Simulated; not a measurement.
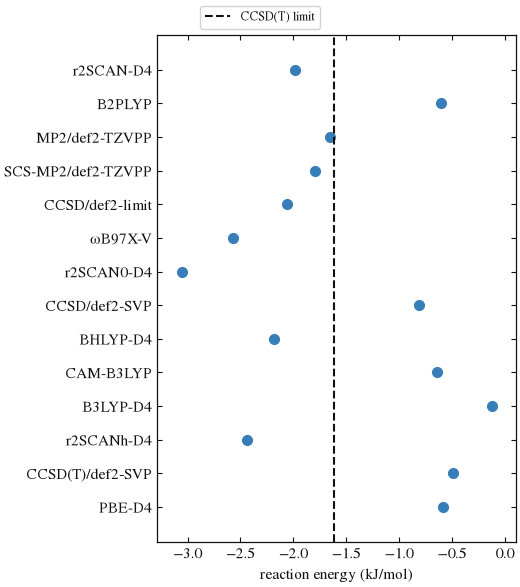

Electronic reaction energy of SiNH₅S₂ (N[SiH2]SS) + AlH₃S ([AlH2][SH]) → AlSiNH₆S (N[SiH2][S][AlH2]) + H₂S₂ (SS) (SMILES in brackets) at several levels (functionals in def2-TZVPP unless a basis is named), isolated molecules at PBE0-D4 triple-zeta geometries, minima by their frequencies, no zero-point or thermal terms. The line is frozen-core CCSD(T) at the basis limit (MP2 extrapolated from triple and quadruple zeta, plus CCSD(T) less MP2 in a smaller set). B2PLYP holds a correlation term that converges slowly with the basis, so part of the distance to the limit is basis error. No dispersion term is added to B2PLYP and CAM-B3LYP. The distance of MP2/def2-TZVPP, SCS-MP2/def2-TZVPP, CCSD/def2-SVP and CCSD(T)/def2-SVP to the limit includes basis error.

### Which level comes closest to the line (CCSD(T) limit), and which misses most?

Closest MP2/def2-TZVPP (−1.7 kJ/mol), against −1.6 kJ/mol; farthest B3LYP-D4 (−0.1 kJ/mol).

### Give the values.

| level | kJ/mol | less CCSD(T) limit |
| --- | --- | --- |
| r2SCAN-D4 | −2.0 | −0.4 |
| B2PLYP | −0.6 | 1.0 |
| MP2/def2-TZVPP | −1.7 | 0.0 |
| SCS-MP2/def2-TZVPP | −1.8 | −0.2 |
| CCSD/def2-limit | −2.1 | −0.4 |
| ωB97X-V | −2.6 | −1.0 |
| r2SCAN0-D4 | −3.1 | −1.4 |
| CCSD/def2-SVP | −0.8 | 0.8 |
| BHLYP-D4 | −2.2 | −0.6 |
| CAM-B3LYP | −0.6 | 1.0 |
| B3LYP-D4 | −0.1 | 1.5 |
| r2SCANh-D4 | −2.4 | −0.8 |
| CCSD(T)/def2-SVP | −0.5 | 1.1 |
| PBE-D4 | −0.6 | 1.0 |
| CCSD(T) limit | −1.6 | 0.0 |

Note: one conformer of each flexible molecule.
